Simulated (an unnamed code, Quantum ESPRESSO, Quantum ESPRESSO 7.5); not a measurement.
# 2H-MoOS, 1 layer against a metal electrode

Wanted: the capacitance of 2H-MoOS, 1 layer by the effective screening medium.

Program: Quantum ESPRESSO 7.5. Level of theory: plane-wave DFT, PBE, GBRV ultrasoft pseudopotentials (geometry by the unnamed code with PAW datasets; geometry under PBE). Results are calculated unless marked as measured.

### Step 1. Starting point

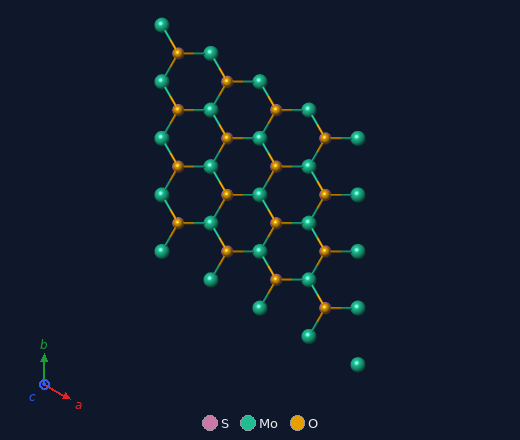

The starting structure, seen from above (sulfur pink, molybdenum teal, oxygen orange). 4×4×1 cells are drawn. Bonds to atoms that aren't drawn are left out. Some periodic images of atoms are drawn too.

The cell holds 3 atoms: 1 S, 1 Mo and 1 O. Its edges and angles: a = 3.004 Å, b = 3.004 Å, c = 18.862 Å, α = 90.0°, β = 90.0°, γ = 120.0°. It derives from MoOS. Vacuum lies along c.

This sheet is a model structure: its symmetry is held, and its stability is not tested here.

This run has no spin polarisation, although Mo can carry a moment. A spin-polarised state was not tried and may lie lower.

### Step 2. Relaxation with the unnamed code

A relaxation in the unnamed code fixes the structure of this slab for the runs on it.

The input, input.yaml:

```yaml
crystal:
  lattice:
    - [3.003852, 0.0, 0.0]
    - [-1.501926, 2.6014121412, 0.0]
    - [0.0, 0.0, 18.8618158924]
  atoms:
    - { symbol: S, position: [0.3333333333, 0.6666666667, 0.4241373177] }
    - { symbol: Mo, position: [0.0, 0.0, 0.5163357838] }
    - { symbol: O, position: [0.3333333333, 0.6666666667, 0.5758626823] }
kpoints:
  mp_grid: { grid: [12, 12, 1] }
hamiltonian:
  xc: pbe
scf:
  occupations: { method: fermi_dirac, width: 0.05 }
  convergence: { dr2_threshold: 1.0e-08 }
efield:
  axis: 3
  dipole_correction: true
  ramp_position: 0.97
  ramp_width: 0.04
relax:
  f_tol: 0.01
  cell: { fix: [c, alpha, beta] }
output:
  write_potential: true
  write_density: true
  volumetric_format: npy
```

Launch:

```sh
$ dft run input.yaml --threads 4 --pin off --max-ram 8192MiB --backend cpu --events-out ev --progress --plain --runs-dir out
```

Numbers of over 12 decimals in the logs are rounded to 6 here.

Output:

```text
Warning: relax.cell: scf.convergence.dr2_threshold = 1e-8 eV is looser than the 3e-10 eV advised for a relaxation that steers and ends on the stress (1e-10 eV for each atom of the cell: 3). What an SCF threshold leaves in a stress goes as its square root, and in the free energy as the threshold itself, and one threshold admits the most on a small cell: [figures from the program's tests cut] Set scf.convergence.dr2_threshold to 3e-10 eV or tighter. The threshold is an SCF's pass mark: one that does not reach it within its budget of iterations ends unconverged, or closes short of it on a stop that the run arms, and scf.convergence.dr2_threshold's page says what that costs each kind of run
Engine: dft, aarch64-unknown-linux-gnu
Pseudopotentials: kind: paw
Pseudopotential: S, paw, valence charge 6, recommended cutoff 420 eV (normal), S.paw
Pseudopotential: Mo, paw, valence charge 14, recommended cutoff 420 eV (normal), Mo.paw
Pseudopotential: O, paw, valence charge 6, recommended cutoff 420 eV (normal), O.paw
Functional definition: PBE
  parameter kappa = 0.804
  parameter beta = 0.066725
  exchange = pbe_x(kappa = kappa, mu = beta*pi^2/3)
  correlation = pbe_c(beta = beta)
Crystal: 3 atoms, lattice volume = 147.391 Å³
Basis set: ecut = 420 eV, 2787 PW (Γ), exchange–correlation on 48×48×256 points (8 copies of the dense FFT grid, shifted against one another)
Bands: 17, of which v1, the nominal top of the filled ones, is band 13 counted from 1 (12 counted from 0)
Symmetry: 6 space group operations
Space group: P3m1 (ITA 156), of the structure as read, at distance tolerance 5.3e-5 Å
k-points: 19 of 144 (time reversal used)
Non-local potential: S, projectors of the file, l = 0: 2, l = 1: 2, l = 2: 2
Non-local potential: Mo, projectors of the file, l = 0: 3, l = 1: 2, l = 2: 2, l = 3: 1
Non-local potential: O, projectors of the file, l = 0: 2, l = 1: 2, l = 2: 1
PAW form: soft (Blöchl's): semilocal exchange-correlation on the pseudo side does not see the compensation charge
PAW one-centre angular grid: S, 110 points (default); XC on 64 Gauss nodes
PAW one-centre angular grid: Mo, 590 points (default); XC on 64 Gauss nodes
PAW one-centre angular grid: O, 110 points (default); XC on 64 Gauss nodes
Initial density: superposition of atomic densities (neutral atoms: chi_scale 0, normalization atom), corrected by the library's trained network
Initial wavefunctions: pseudopotential atomic-orbital guess
Functional: x = pbe(κ = 0.804, μ = 0.219515), c = pbe(β = 0.066725)
SCF iter   1: F=—  HF=-6426.845474 eV  |F-HF|=—  |Δ(HF+E_count)|=         —  Δρ=5.39e-3  dr2=3.33e-2  ethr=1.77e-3  p=-0.039 e·Å  D=-4.83e-2 V/Å  ΔV_dip=0.91 eV  dr2_dipole=1.58e-3  V_vac-E_F(+/−)=5.92/5.01 eV  ⟨swp⟩=10.0  Hψ=2443  notcnv=0
efield: sawtooth ramp at fractional position 0.9700 (set: `efield.ramp_position`, or a place that a band, a saddle search or an elastic batch's reference lends), width 0.0400; the density the first Hamiltonian is built on has a dipole p = -0.039 e·Å; the dipole correction subtracts the counter field D = -4.83e-2 V/Å, which shifts the + side's vacuum level by +0.91 eV against the − side's; the planar-averaged density in the ramp window peaks in size at 2.4e-5 e/Å³
preconditioner: auto → none  [insulator: Δε(μ)=1.005 eV  Ē_g=9.052 eV  σ=0.050 eV  W_gap=1.00  n_scr=12 (ndim 8)  ℏωp=13.0 eV  f_vac=0.681  D(μ)=0.00/eV (n_scr^D=0)  ε∞_Penn≈3.1]
SCF iter   2: F=—  HF=-6426.848043 eV  |F-HF|=—  |Δ(HF+E_count)|=   2.57e-3  Δρ=3.91e-3  dr2=4.86e-2  ethr=1.28e-4  p=-0.065 e·Å  D=-7.94e-2 V/Å  ΔV_dip=1.50 eV  dr2_dipole=2.13e-3  V_vac-E_F(+/−)=5.86/4.36 eV  ⟨swp⟩=3.3  Hψ=796  notcnv=0
SCF iter   3: F=—  HF=-6426.859710 eV  |F-HF|=—  |Δ(HF+E_count)|=   1.17e-2  Δρ=4.58e-3  dr2=1.63e-1  ethr=1.28e-4  p=-0.047 e·Å  D=-5.78e-2 V/Å  ΔV_dip=1.09 eV  dr2_dipole=3.07e-2  V_vac-E_F(+/−)=5.91/4.82 eV  ⟨swp⟩=3.1  Hψ=592  notcnv=0  recentre
SCF iter   4: F=—  HF=-6426.845377 eV  |F-HF|=—  |Δ(HF+E_count)|=   1.43e-2  Δρ=2.30e-3  dr2=2.06e-2  ethr=1.28e-4  p=-0.070 e·Å  D=-8.61e-2 V/Å  ΔV_dip=1.62 eV  dr2_dipole=3.09e-3  V_vac-E_F(+/−)=5.99/4.37 eV  ⟨swp⟩=3.0  Hψ=615  notcnv=0
SCF iter   5: F=—  HF=-6426.844511 eV  |F-HF|=—  |Δ(HF+E_count)|=   8.66e-4  Δρ=9.05e-4  dr2=5.10e-4  ethr=7.93e-5  p=-0.068 e·Å  D=-8.38e-2 V/Å  ΔV_dip=1.58 eV  dr2_dipole=1.64e-5  V_vac-E_F(+/−)=5.96/4.38 eV  ⟨swp⟩=1.6  Hψ=416  notcnv=0
SCF iter   6: F=—  HF=-6426.844827 eV  |F-HF|=—  |Δ(HF+E_count)|=   3.17e-4  Δρ=2.38e-4  dr2=4.56e-5  ethr=1.96e-6  p=-0.071 e·Å  D=-8.75e-2 V/Å  ΔV_dip=1.65 eV  dr2_dipole=2.93e-6  V_vac-E_F(+/−)=5.98/4.33 eV  ⟨swp⟩=2.8  Hψ=553  notcnv=0
SCF iter   7: F=—  HF=-6426.844872 eV  |F-HF|=—  |Δ(HF+E_count)|=   4.44e-5  Δρ=5.30e-5  dr2=1.52e-5  ethr=1.75e-7  p=-0.072 e·Å  D=-8.87e-2 V/Å  ΔV_dip=1.67 eV  dr2_dipole=4.88e-6  V_vac-E_F(+/−)=5.98/4.31 eV  ⟨swp⟩=2.2  Hψ=566  notcnv=0
SCF iter   8: F=—  HF=-6426.844873 eV  |F-HF|=—  |Δ(HF+E_count)|=   1.28e-6  Δρ=2.60e-5  dr2=1.68e-6  ethr=5.86e-8  p=-0.072 e·Å  D=-8.83e-2 V/Å  ΔV_dip=1.67 eV  dr2_dipole=5.04e-7  V_vac-E_F(+/−)=5.98/4.32 eV  ⟨swp⟩=2.1  Hψ=393  notcnv=0
SCF iter   9: F=—  HF=-6426.844949 eV  |F-HF|=—  |Δ(HF+E_count)|=   7.61e-5  Δρ=4.75e-6  dr2=4.76e-8  ethr=6.45e-9  p=-0.072 e·Å  D=-8.81e-2 V/Å  ΔV_dip=1.66 eV  dr2_dipole=1.43e-8  V_vac-E_F(+/−)=5.98/4.32 eV  ⟨swp⟩=2.5  Hψ=548  notcnv=0
SCF iter  10: F=-6426.844949 eV  HF=-6426.844949 eV  |F-HF|=1.79e-10  |Δ(HF+E_count)|=   5.99e-9  Δρ=1.21e-6  dr2=1.91e-9  ethr=3.85e-11  p=-0.072 e·Å  D=-8.80e-2 V/Å  ΔV_dip=1.66 eV  dr2_dipole=6.84e-12  V_vac-E_F(+/−)=5.98/4.32 eV  ⟨swp⟩=11.3  Hψ=2501  notcnv=0
SCF 1 converged in 10 iterations: F = -6426.844949 eV  dr2 = 1.91e-9
  greatest PAW one-centre occupation: 0.998 electrons in one spin orbital (limit 2), on the Mo atom at site 1 (counted from 0), in its partial waves of l = 0
relax step   1: F+E_penalty+E_count = -6426.84494917 eV  Δ(F+E_penalty+E_count) = +0.000e0 eV  max|allowed force component| = 2.048e0 eV/Å  Δτ_max = 0.0000 Å  P = -1.589 GPa  Ω = 147.391 Å³  fix = [c, alpha, beta]  reactions: c -3.103 GPa  (10 SCF iters, accepted)
Crystal: 3 atoms, lattice volume = 148.237 Å³
Basis set: ecut = 420 eV, 2811 PW (Γ), exchange–correlation on 48×48×256 points (8 copies of the dense FFT grid, shifted against one another)
Initial density: handed on by an earlier stage of this run
Initial wavefunctions: those handed on with the density
iter 1 solved again at ethr=8.68e-5 eV; its pass at ethr=3.10e-3 eV (dr2=2.26e-2 eV) is discarded
[...]
relax step   3: F+E_penalty+E_count = -6426.95320437 eV  Δ(F+E_penalty+E_count) = -1.740e-2 eV  max|allowed force component| = 1.422e-1 eV/Å  Δτ_max = 0.0399 Å  P = +0.001 GPa  Ω = 146.271 Å³  energy of the carried Pulay correction = +6.114e-4 eV  fix = [c, alpha, beta]  reactions: c -0.373 GPa  (9 SCF iters, accepted)
[...]
relax step   4: F+E_penalty+E_count = -6426.95417153 eV  Δ(F+E_penalty+E_count) = -9.672e-4 eV  max|allowed force component| = 3.363e-2 eV/Å  Δτ_max = 0.0088 Å  P = -0.045 GPa  Ω = 147.135 Å³  energy of the carried Pulay correction = +1.393e-4 eV  fix = [c, alpha, beta]  reactions: c -0.032 GPa  (8 SCF iters, accepted)
[...]
relax step   5: F+E_penalty+E_count = -6426.95428806 eV  Δ(F+E_penalty+E_count) = -1.165e-4 eV  max|allowed force component| = 1.307e-2 eV/Å  Δτ_max = 0.0005 Å  P = +0.027 GPa  Ω = 146.968 Å³  energy of the carried Pulay correction = +2.306e-4 eV  fix = [c, alpha, beta]  reactions: c +0.018 GPa  (6 SCF iters, accepted)
[...]
relax step   6: F+E_penalty+E_count = -6426.95426608 eV  Δ(F+E_penalty+E_count) = +2.198e-5 eV  max|allowed force component| = 1.667e-3 eV/Å  Δτ_max = 0.0002 Å  P = -0.000 GPa  Ω = 147.024 Å³  energy of the carried Pulay correction = +2.000e-4 eV  fix = [c, alpha, beta]  reactions: c -0.003 GPa  (6 SCF iters, accepted)
Initial wavefunctions: pseudopotential atomic-orbital guess (no wavefunctions were taken with the density)
iter 1 solved again at ethr=7.66e-7 eV; its pass at ethr=3.10e-3 eV (dr2=1.99e-4 eV) is discarded
SCF iter   1: F=—  HF=-6426.953925 eV  |F-HF|=—  |Δ(HF+E_count)|=         —  Δρ=1.05e-5  dr2=2.87e-8  ethr=7.66e-7  p=-0.076 e·Å  D=-9.36e-2 V/Å  ΔV_dip=1.77 eV  dr2_dipole=5.88e-12  V_vac-E_F(+/−)=6.15/4.38 eV  ⟨swp⟩=4.0  Hψ=3459  notcnv=0
efield: sawtooth ramp at fractional position 0.9700 (set: `efield.ramp_position`, or a place that a band, a saddle search or an elastic batch's reference lends), width 0.0400; the density the first Hamiltonian is built on has a dipole p = -0.076 e·Å; the dipole correction subtracts the counter field D = -9.36e-2 V/Å, which shifts the + side's vacuum level by +1.77 eV against the − side's; the planar-averaged density in the ramp window peaks in size at 3.6e-6 e/Å³
eigensolver tolerance schedule: the retry pair's looser diagonalisation over-reported the residual by 6934.17 of it (diagonalisation noise at an unbounded share of the residual, at the tolerance the schedule requests for it); recorded, not acted on — ethr = c·dr2/N_el stays at c = 1.0e-1
preconditioner: auto → none  [insulator: Δε(μ)=1.087 eV  Ē_g=9.250 eV  σ=0.050 eV  W_gap=1.00  n_scr=12 (ndim 8)  ℏωp=13.0 eV  f_vac=0.685  D(μ)=0.00/eV (n_scr^D=0)  ε∞_Penn≈3.0]
SCF iter   2: F=—  HF=-6426.954022 eV  |F-HF|=—  |Δ(HF+E_count)|=   9.64e-5  Δρ=6.49e-6  dr2=4.95e-8  ethr=1.10e-10  p=-0.076 e·Å  D=-9.36e-2 V/Å  ΔV_dip=1.76 eV  dr2_dipole=3.97e-9  V_vac-E_F(+/−)=6.15/4.38 eV  ⟨swp⟩=4.3  Hψ=942  notcnv=0
SCF iter   3: F=—  HF=-6426.954022 eV  |F-HF|=—  |Δ(HF+E_count)|=   1.35e-8  Δρ=5.64e-6  dr2=1.32e-7  ethr=1.10e-10  p=-0.076 e·Å  D=-9.36e-2 V/Å  ΔV_dip=1.77 eV  dr2_dipole=2.91e-8  V_vac-E_F(+/−)=6.15/4.38 eV  ⟨swp⟩=2.0  Hψ=494  notcnv=0  recentre
SCF iter   4: F=—  HF=-6426.954022 eV  |F-HF|=—  |Δ(HF+E_count)|=   1.07e-8  Δρ=2.95e-6  dr2=2.67e-8  ethr=1.10e-10  p=-0.076 e·Å  D=-9.36e-2 V/Å  ΔV_dip=1.76 eV  dr2_dipole=4.19e-9  V_vac-E_F(+/−)=6.15/4.38 eV  ⟨swp⟩=2.5  Hψ=514  notcnv=0
SCF iter   5: F=-6426.954022 eV  HF=-6426.954022 eV  |F-HF|=1.39e-9  |Δ(HF+E_count)|=  5.43e-10  Δρ=1.12e-6  dr2=1.92e-9  ethr=3.85e-11  p=-0.076 e·Å  D=-9.36e-2 V/Å  ΔV_dip=1.77 eV  dr2_dipole=1.10e-10  V_vac-E_F(+/−)=6.15/4.38 eV  ⟨swp⟩=11.0  Hψ=2643  notcnv=0
SCF 7 converged in 5 iterations: F = -6426.954022 eV  dr2 = 1.92e-9
relax step   7: F+E_penalty+E_count = -6426.95402157 eV  Δ(F+E_penalty+E_count) = +2.445e-4 eV  max|allowed force component| = 1.644e-3 eV/Å  Δτ_max = 0.0000 Å  P = -0.002 GPa  Ω = 147.024 Å³  fix = [c, alpha, beta]  reactions: c +0.000 GPa  stress off target by 3.64e-3 GPa on what of the cell is left free  SCF on the basis re-selected at this cell (its energy is not comparable with the rows above)  (5 SCF iters)
basis re-selected at this cell: Δ(F+E_penalty+E_count) = +2.445e-4 eV, ΔP = -0.002 GPa vs the last step (what re-selecting the basis moved, of the pressure what is left beyond the Pulay correction that the steps carried, after the strain that the cell walked since its last selection, with what the two solves' SCF thresholds leave and, on support functions, any second-order correction that the steps lacked; it is no m [...]
WARN: The output density's exchange-correlation potential varies sharply where the density is thin. Do not read a vacuum level from v_tot or v_xc, or from such a field of the output density. On a cell that repeats whose density bears no net charge and no dipole along the vacuum's axis use v_es (v_loc + v_h of the components); under efield.dipole_correction with no amplitude use v_es + v_field, which holds any externa [...]
SCF converged after 5 iterations
Free energy (F): -6426.954022 eV
Harris-Foulkes:  -6426.954022 eV  (|F-HF|=1.39e-9)
Internal energy: -6426.954021 eV  (E = F + TS)
E sigma→0 (E₀):  -6426.954021 eV
Entropy (-TS):   -0.000001 eV (-0.000 meV/atom)
Fermi energy:    -0.133112 eV
Dipole field:    D = -0.093563 V/Å  (p = -0.076020 e·Å, saw-weighted, corrected)
Work function:   Φ+ = 6.1462 eV   Φ− = 4.3814 eV
Levels:          The Fermi level and band energies are counted from a zero that moves with the ramp; work functions are not
--- Per-component energies (eV) ---
  E_band       = -476.984771
  E_kinetic    = 722.100751
  E_local      = -17370.942973  (includes V_loc(G=0)·N_el)
  E_nonlocal   = 217.783925
  E_hartree    = 8273.472547
  E_xc         = -354.472756
  E_vxc        = -410.736228  (∫ρ·V_xc dr)
  E_paw        = -3958.428918  (= ΣΔE_a)
  E_vpaw       = -182.976328  (= ΣTr[D̂ρ^β])
  E_aug_tail   = 0.002449  (compensation charges beyond the density's cutoff)
  E_efield     = 0.003556  (sawtooth field / dipole correction)
  E_vefield    = 0.835595  (∫n·V_field dr)
  E_ewald      = 6043.527397
  E_smearing   = -0.000001  (= −TS)
  E_closure    = -0.000000  (closes the sum)
  Σ components = -6426.954022   (vs F -6426.954022, Δ=0.00e0)
--- Forces (eV/Å), atoms counted from 1 ---
  atom   1  S      0.00000000    -0.00000000     0.00048711
  atom   2  Mo     0.00000000    -0.00000000    -0.00165222
  atom   3  O      0.00000000    -0.00000000     0.00114084
  max |Σ_I F_I| component: 2.43e-5 eV/Å
--- Stress (GPa, compression-positive) ---
       -0.003641       0.000000       0.000000
        0.000000      -0.003641      -0.000000
        0.000000      -0.000000       0.000075
  P = ⅓ Tr σ = -0.0024 GPa (-0.024 kbar)
--- Band table (eV; the first three rows and the last of 19) ---
  k-point 0: bands = [... 9 lower, -3.9018, -2.8758, -2.8758, -0.6664, 1.3738, 1.3738, 1.9634, 1.9634]
  k-point 1: bands = [... 9 lower, -3.9408, -3.0150, -2.9799, -0.7930, 1.3186, 1.4192, 1.7364, 2.0200]
  k-point 2: bands = [... 9 lower, -4.2932, -3.2058, -3.1688, -1.2145, 1.1231, 1.3733, 1.6373, 2.3179]
  k-point 18: bands = [... 9 lower, -5.4247, -4.4724, -3.6851, -1.7067, 0.4202, 2.1064, 2.6133, 3.3065]
--- Relaxed structure (6 steps of the walk, 6 accepted, 1 SCFs on fresh bases) ---
  F+E_penalty+E_count = -6426.95402157 eV   max|allowed force component| = 1.644e-3 eV/Å   (the final SCF, on the basis selected at the relaxed cell)
  cell:  # Å, volume = 147.0238 Å³
    - [3.000107, -1.385962200207316e-19, 0]
    - [-1.500053, 2.598169, 0]
    - [0, 0, 18.8618158924]
  atoms:
    - { symbol: S, position: [0.333333, 0.666667, 0.427581] }
    - { symbol: Mo, position: [-2.495149634101545e-18, -3.7007434155248937e-17, 0.513930] }
    - { symbol: O, position: [0.333333, 0.666667, 0.574825] }
```

Elapsed: 8.9 s, on 4 threads of Arm Neoverse V2, shared host; peak memory 0.42 GiB.

Step by step:

```csv
step,energy less that of the first step (eV),largest force component (eV/Å),pressure (GPa),volume (Å³)
1,0.0000,2.0482,-1.59,147.39
2,-0.0909,0.7864,0.60,148.24
3,-0.1083,0.1422,0.00,146.27
4,-0.1092,0.0336,-0.04,147.14
5,-0.1093,0.0131,0.03,146.97
6,-0.1093,0.0017,0.00,147.02
7*,-0.1091,0.0016,0.00,147.02
```

Relaxation steps marked * repeat the geometry before them on a plane-wave basis chosen anew for their cell, so energy and pressure can jump there.

Forces are held to the 6 operations that the run works with; a distortion that breaks them can't arise in this run.

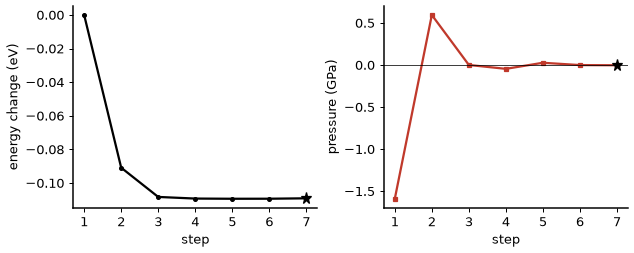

Energy and pressure along the relaxation. Stars mark steps on a basis chosen anew.

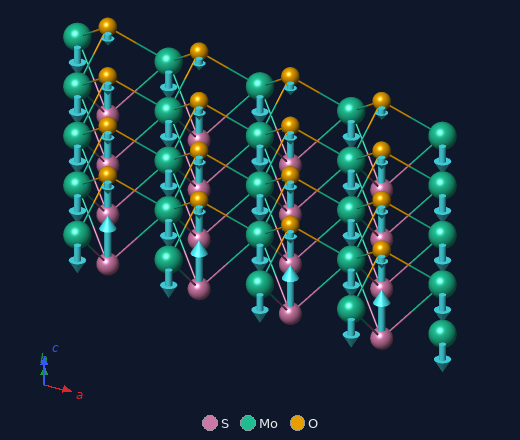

Displacements in the relaxation, exaggerated, measured against the changing cell; the longest in the cell stands for 0.06 Å. Bonds to atoms that aren't drawn are left out. 4×4×1 cells are drawn. Some periodic images of atoms are drawn too.

```csv
cell as run,before,after,change
a (Å),3.004,3.000,-0.1 %
b (Å),3.004,3.000,-0.1 %
```

The atoms that moved most (Å, along periodic axes as changes of fractional coordinates times the final cell, across vacuum about the mean position):

```csv
atom,dx,dy,dz,length
S1,0.000,0.000,0.065,0.065
Mo2,0.000,0.000,-0.045,0.045
O3,0.000,0.000,-0.020,0.020
```

The relaxed structure:

```cif
data_structure
_symmetry_space_group_name_H-M 'P 1'
_symmetry_Int_Tables_number 1
_cell_length_a 3.0001
_cell_length_b 3.0001
_cell_length_c 18.8618
_cell_angle_alpha 90.000
_cell_angle_beta 90.000
_cell_angle_gamma 120.000
_cell_volume 147.02
loop_
_atom_site_label
_atom_site_type_symbol
_atom_site_fract_x
_atom_site_fract_y
_atom_site_fract_z
_atom_site_occupancy
S1 S 0.33333 0.66667 0.42758 1
Mo2 Mo 0.00000 0.00000 0.51393 1
O3 O 0.33333 0.66667 0.57482 1
```

Numbers from this step:

- free energy: -6426.9540 eV
- Fermi energy: -0.1331 eV
- gap by band count: 1.087 eV
- symmetry operations: 6
- dipole along the normal: -0.07602 e·Å
- vacuum level at the upper face over a Fermi level inside the gap: 6.146 eV
- vacuum level at the lower face over a Fermi level inside the gap: 4.381 eV

(Continued in part 2 of 4.)

[Logs are printed without paths, hosts, clocks, repeated set-up lines and the standing remarks that a program may print on its own settings, such as how far it seeks lower states.]

[Hosts, paths, dates, database ids (printed as entryN), source tags and the programs' standing remarks are cut or masked in the printed files.]

[Maps of the electrostatic potential energy from the unnamed code leave out the sawtooth potential of an applied field or a dipole correction, so their vacuum need not be flat; planar profiles and work functions include it.]
